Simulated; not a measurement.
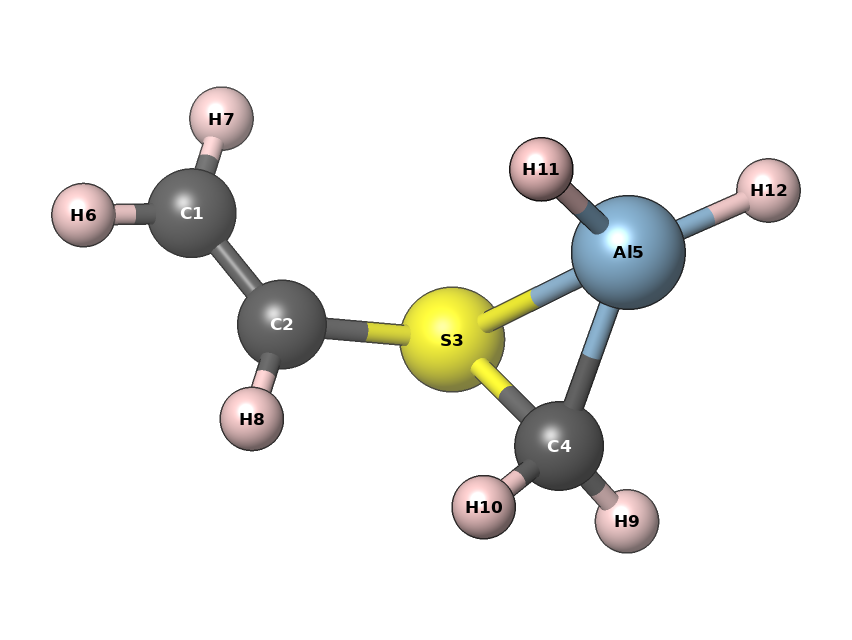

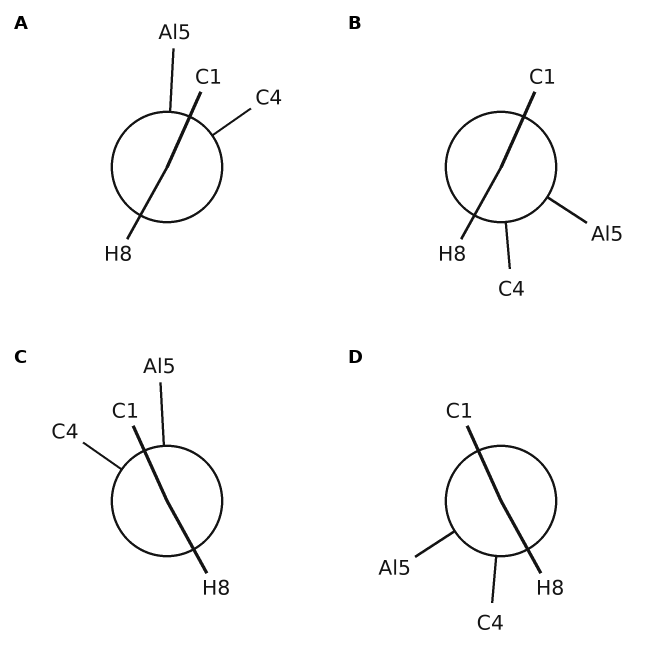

Atoms fade into the background with distance from the viewer. Bonds that would overlap in a projection are set slightly apart. Computed geometry: PBE-D4/def2-SVP optimisation. No frequency run is at hand to confirm it as a minimum.

Which Newman projection shows the view along C2–S3, with C2 in front?

B. The torsion angle C1–C2–S3–Al5 is 99°, about perpendicular.

The calculation behind this (12 atoms in its input) took 15 s of wall time on 4 threads of AMD EPYC 9B45. The host was shared, and the program was a development build.
